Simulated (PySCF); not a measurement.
**Run report: CO (charge +1), single-point calculation**

- system: CO, charge +1, multiplicity 2
- method: UHF-CCSD(T), frozen core/def2-TZVPP (PySCF 2.14.0)

The geometry comes from this level: PBE0-D4/def2-TZVPP.

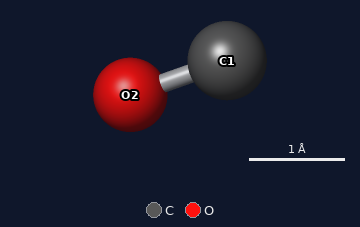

Figure 1. The structure (ball-and-stick view, seen at an oblique angle; atoms are numbered from 1 in the order of the input). Bond lengths as drawn: C–O 1.12 Å.

## Input
```python
import json, numpy as np
from pyscf import gto, scf, dft, mp, cc, lib
mol = gto.M(atom="""
C      0.000000    -0.000000     0.002429
O     -0.000000     0.000000     1.125820
""", basis='def2-TZVPP', charge=1, spin=1, verbose=3, max_memory=4000)
def mean_field(mol):
    mf = scf.UHF(mol)
    mf.conv_tol = 1e-10; mf.chkfile = None; mf.max_cycle = 100
    return mf
last = {}
def solved(mol):
    mf = mean_field(mol); mf.kernel(last.get('dm'))
    if not mf.converged: mf = mf.newton().run(mf.mo_coeff, mf.mo_occ).undo_soscf()
    for _ in range(2 if mol.verbose or not last else 0):   # follow an internal instability downhill
        mo, _, stable, _ = mf.stability(return_status=True)
        if stable: break
        mf.kernel(mf.make_rdm1(mo, mf.mo_occ))
        if not mf.converged: mf = mf.newton().run(mf.mo_coeff, mf.mo_occ).undo_soscf()
    assert mf.converged
    last['dm'] = mf.make_rdm1()
    return mf
out = {}
def energy(mol, gradient=False):
    mf = out['mf'] = solved(mol)
    c = cc.CCSD(mf, frozen=2).run(conv_tol=1e-8); t = c.ccsd_t()
    out.update(mp2=c.emp2, ccsd=c.e_corr, triples=t, t1=float(np.sqrt(sum((a ** 2).sum() for a in ([c.t1] if c.t1.__class__ is np.ndarray else c.t1)) / (mol.nelectron - 4)) * 2 ** -.5))
    e = c.e_tot + t
    out.update(e=e, ref=mf.e_tot)
    if not gradient: return e
    from pyscf.cc import uccsd_t_lambda as L; from pyscf.grad import uccsd_t as G
    l1, l2 = L.kernel(c, c.ao2mo(), c.t1, c.t2)[1:]
    return e, G.Gradients(c).kernel(c.t1, c.t2, l1, l2)
print('Total energy: %.8f Eh' % energy(mol))
mf = out.pop('mf')
print('MP2 %.8f  CCSD %.8f  (T) %.8f Eh;  T1 diagnostic %.4f' % (out['mp2'], out['ccsd'], out['triples'], out['t1']))
out['s2'] = mf.spin_square()[0]
out['x'] = mol.atom_coords(unit='angstrom').tolist()
json.dump(out, open('result.json', 'w'))
```

Hardware: 2 threads of Intel Xeon @ 2.70GHz, 189 GiB of memory available, shared host.

Launch command:
```bash
OMP_NUM_THREADS=2 python input.py
```

## Log
```
WARN: HOMO -0.363144663365677 >= LUMO -0.363144663365677
converged SCF energy = -112.306148470021  <S^2> = 0.99281293  2S+1 = 2.2296304
<class 'pyscf.scf.uhf.UHF'> wavefunction is stable in the internal stability analysis
E(UCCSD) = -112.6313281267082  E_corr = -0.3251796566872869
UCCSD(T) correction = -0.0163090046259254
Total energy: -112.64763713 Eh
MP2 -0.30825964  CCSD -0.32517966  (T) -0.01630900 Eh;  T1 diagnostic 0.0558
```

## Summary

```json
{"quantity": "outcome", "value": "converged"}
{"quantity": "total energy", "value": "−3065.2984 eV"}
{"quantity": "mean-field energy", "value": "−3056.0060 eV"}
{"quantity": "CCSD correlation", "value": "−8.8486 eV"}
{"quantity": "(T) correction", "value": "−0.4438 eV"}
{"quantity": "T1 diagnostic", "value": "0.056"}
{"quantity": "⟨S²⟩", "value": "0.993"}
{"quantity": "SCF solution under orbital rotations", "value": "stable"}
{"quantity": "wall time", "value": "12 s (CPU time 23 s)"}
{"quantity": "peak memory", "value": "0.92 GiB"}
```

## Notes

⟨S²⟩ is 0.99 against 0.75 for a pure state: the solution is spin-contaminated.
